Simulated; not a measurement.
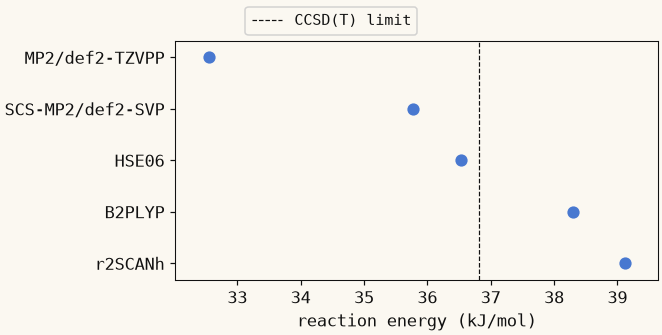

Electronic reaction energy of CH₄BFSi (F[SiH]1BC1) + H₂O (O) → CH₅BOSi (O[SiH]1BC1) + HF (F) (SMILES in brackets) at several levels (functionals in def2-TZVPP unless a basis is named), isolated molecules at PBE0-D4 triple-zeta geometries, minima by their frequencies, no zero-point or thermal terms. The line is frozen-core CCSD(T) at the basis limit (MP2 extrapolated from triple and quadruple zeta, plus CCSD(T) less MP2 in a smaller set). B2PLYP holds a correlation term that converges slowly with the basis, so part of the distance to the limit is basis error. No dispersion term is added to B2PLYP. The distance of MP2/def2-TZVPP and SCS-MP2/def2-SVP to the limit includes basis error.

### What range do the values span, the line included?

From 32.5 kJ/mol (MP2/def2-TZVPP) to 39.1 kJ/mol (r2SCANh).

### What do zero-point energy and temperature add?

Zero-point change −1.3 kJ/mol; at 298.15 K and 1 bar the CCSD(T) limit plus thermal terms gives an enthalpy of reaction of 35.6 and a free energy of 37.9 kJ/mol (harmonic PBE0-D4 modes, ideal gas).
